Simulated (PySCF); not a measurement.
# C₃H₉AsSi: what the fields show

```xyz
14

As    2.4132   -0.6314    1.1708
Si    0.4078    0.5397    0.8864
C    -0.2023    0.8717   -0.9067
C    -1.1265   -0.3555   -0.8272
C    -1.1186   -0.6065    0.6899
H     3.1990    0.4644    0.5127
H     2.2645   -1.3021   -0.1628
H     0.2573    1.6700    1.8243
H     0.5178    0.8293   -1.7226
H    -0.7693    1.7938   -1.0167
H    -2.1213   -0.1822   -1.2378
H    -0.6860   -1.2001   -1.3583
H    -1.0126   -1.6564    0.9612
H    -2.0238   -0.2350    1.1645
```

Geometry: GFN2-xTB.

Method: CAM-B3LYP/def2-SVPD, SCF density, gas phase (PySCF).

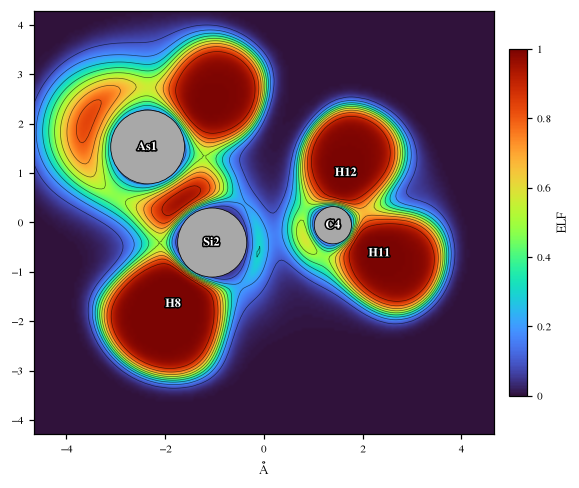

Figure 1. Electron localisation function on the plane of atoms H11, C4 and H12. Grey discs cover the atomic cores.

Question: What does the map show?

Answer: Atoms in the plane: As, Si, C and H. Si–As (2.34 Å): the ELF peaks at about 0.95 between the atoms, as expected for a shared electron pair. C–H (1.09 Å): the ELF climbs to about 1 towards the hydrogen, as it does in any bond to H: a covalent bond by its length. Si–H (1.48 Å): the ELF climbs to about 1 towards the hydrogen. The ELF also peaks beside As1, away from the bonds: lone-pair regions.

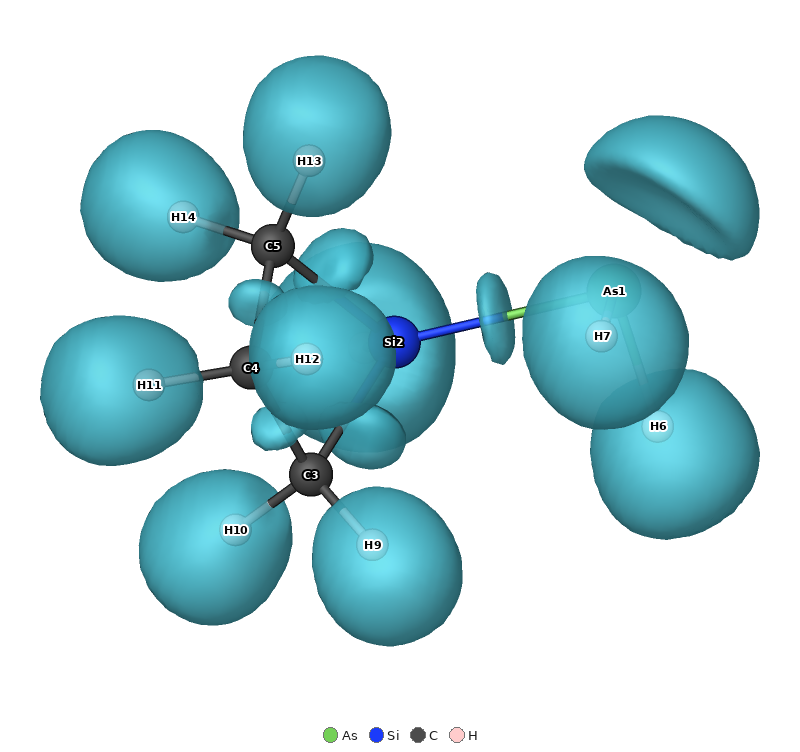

Figure 2. Isosurface of the electron localisation function at 0.9 (cyan), seen at a tilt. Core shells and regions of very low density are left out.

Question: What do the ELF domains correspond to?

Answer: At this value the surface marks out one region between bonded As–Si atoms (shared pairs), two regions between bonded C–C atoms (shared pairs), two regions between bonded C–Si atoms (shared pairs), nine regions around hydrogen nuclei and one lobe on As, pointing away from the bonds (lone pairs). Along the contacts the grid gives the following. C–C (1.54 Å): the ELF peaks at about 0.95 between the atoms, as expected for a shared electron pair. C–Si (1.92 Å): the ELF peaks at about 0.95 between the atoms (localised, covalent bonding).

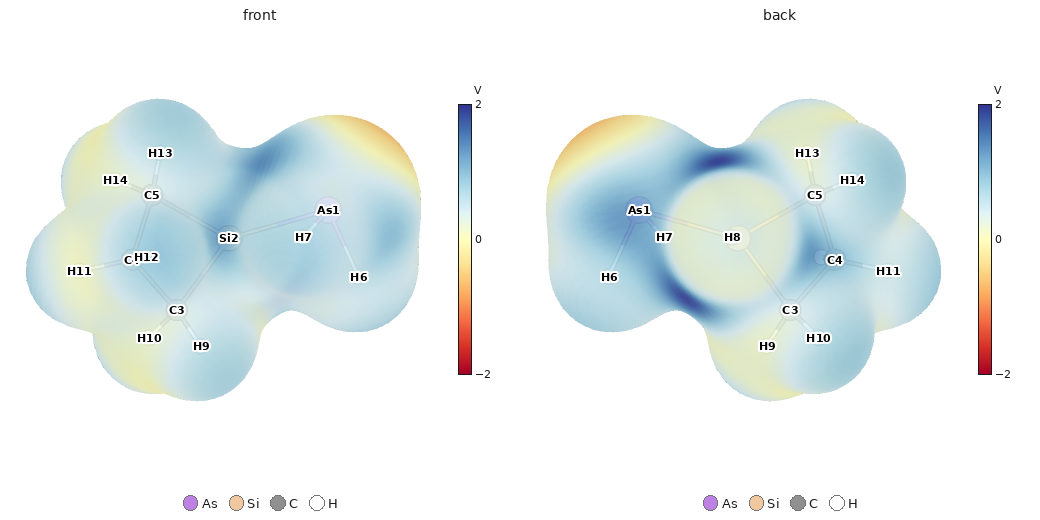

Figure 3. The molecular electrostatic potential painted on the density surface at 0.004 e/bohr³, seen from the front and from behind; the colour scale runs from red (negative) to blue (positive).

Question: Describe the electrostatic potential map.

Answer: The most negative region (about −0.6 V) lies over As1, the most positive (about +1.8 V) over Si2.

Question: What dipole moment does the calculation give?

Answer: Its dipole moment is 0.61 D.

The TDDFT CAM-B3LYP/def2-SVPD run behind this (14 atoms in its input) took 66 s of wall time on one thread of Arm Neoverse N1, with a peak memory of 0.9 GiB. The host was shared with other jobs.
